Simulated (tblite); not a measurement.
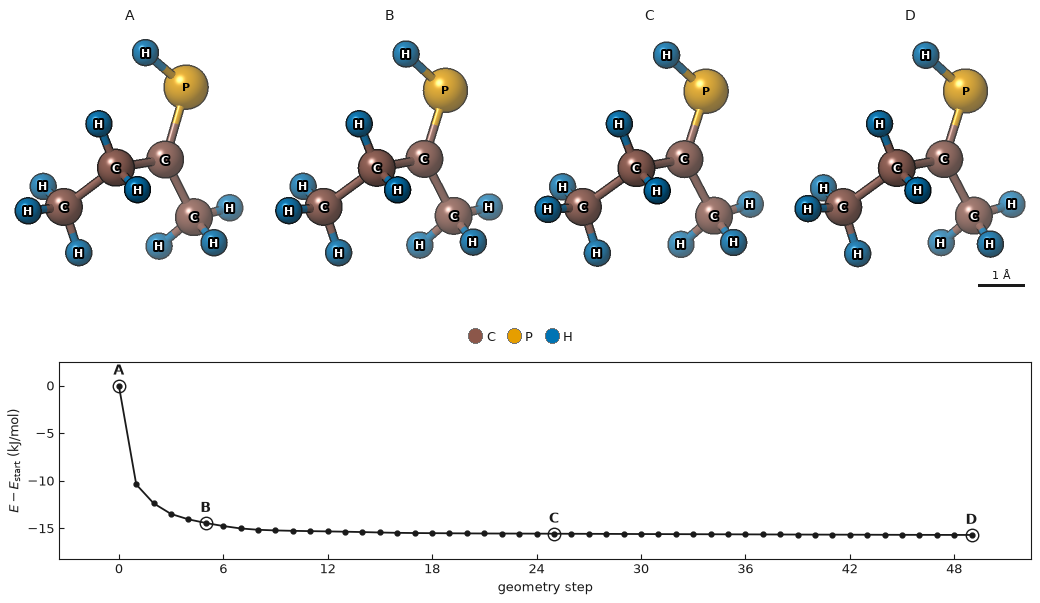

Frames of a relaxation of C₄H₉P, marked on the history of the run. Style: ball-and-stick. Shown at a tilt.

Level of theory: GFN2-xTB geometry optimisation, dihedral held, gas phase (tblite 0.8.0). 

What happens along the run?

An H atom moves most after the best rigid fit: 0.13 Å. Largest moves by element: H 0.13 Å, P 0.08 Å, C 0.03 Å. Some distances before and after: C–P 1.757 → 1.682 Å, C–C 1.537 → 1.499 Å, C–H 1.106 → 1.090 Å, H–P 1.417 → 1.403 Å. Bond angles that change, for instance: C–C–P 121.8° → 118.9°, C–C–P 121.9° → 124.7°. The energy falls by 15.7 kJ/mol in 49 geometry steps. The run took 0.52 s on 1 thread of Arm Neoverse N1, with other jobs on the host. From step 0 to 5: the P atom moves most (0.07 Å), energy −14.4 kJ/mol. From step 5 to 25: an H atom moves most (0.07 Å), energy −1.13 kJ/mol. From step 25 to 49: H atoms move most (0.08 Å), energy −0.13 kJ/mol.

```
step  E − E(0), kJ/mol
   0              0.00
   1            -10.39
   2            -12.37
   3            -13.49
   4            -14.05
   5            -14.44
   6            -14.76
   7            -15.01
   8            -15.15
   9            -15.22
  10            -15.26
  12            -15.32
  14            -15.39
  16            -15.47
  18            -15.51
  20            -15.53
  22            -15.54
  24            -15.56
  26            -15.57
  28            -15.58
  31            -15.60
  33            -15.61
  35            -15.63
  37            -15.64
  39            -15.65
  41            -15.66
  43            -15.67
  45            -15.68
  47            -15.69
  49            -15.69
```
